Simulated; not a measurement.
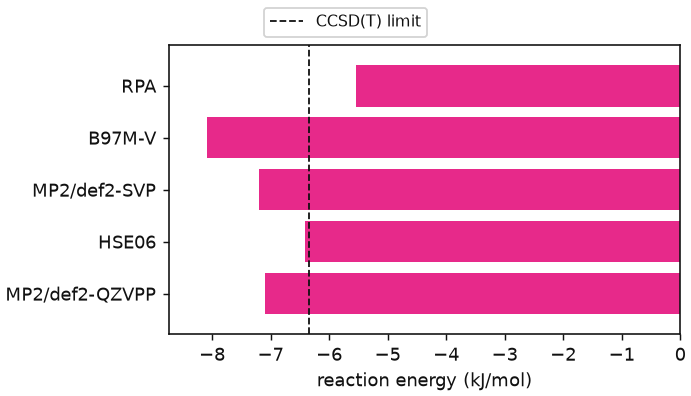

Electronic reaction energy of CH₇FOSi₂ (C[SiH2][SiH](O)F) + Si₂H₆ ([SiH3][SiH3]) → Si₃H₇OF (O[SiH](F)[SiH2][SiH3]) + CH₆Si (C[SiH3]) (SMILES in brackets) at several levels (functionals in def2-TZVPP unless a basis is named), isolated molecules at PBE0-D4 triple-zeta geometries, minima by their frequencies, no zero-point or thermal terms. The line is frozen-core CCSD(T) at the basis limit (MP2 extrapolated from triple and quadruple zeta, plus CCSD(T) less MP2 in a smaller set). RPA holds a correlation term that converges slowly with the basis, so part of the distance to the limit is basis error. No dispersion term is added to HSE06. The distance of MP2/def2-SVP and MP2/def2-QZVPP to the limit includes basis error.

Which level comes closest to the line (CCSD(T) limit), and which misses most?

Closest HSE06 (−6.4 kJ/mol), against −6.3 kJ/mol; farthest B97M-V (−8.1 kJ/mol).

What do zero-point energy and temperature add?

Zero-point change 0.4 kJ/mol; at 298.15 K and 1 bar the CCSD(T) limit plus thermal terms gives an enthalpy of reaction of −5.7 and a free energy of −7.5 kJ/mol (harmonic PBE0-D4 modes, ideal gas).

Caveats: one conformer of each flexible molecule.
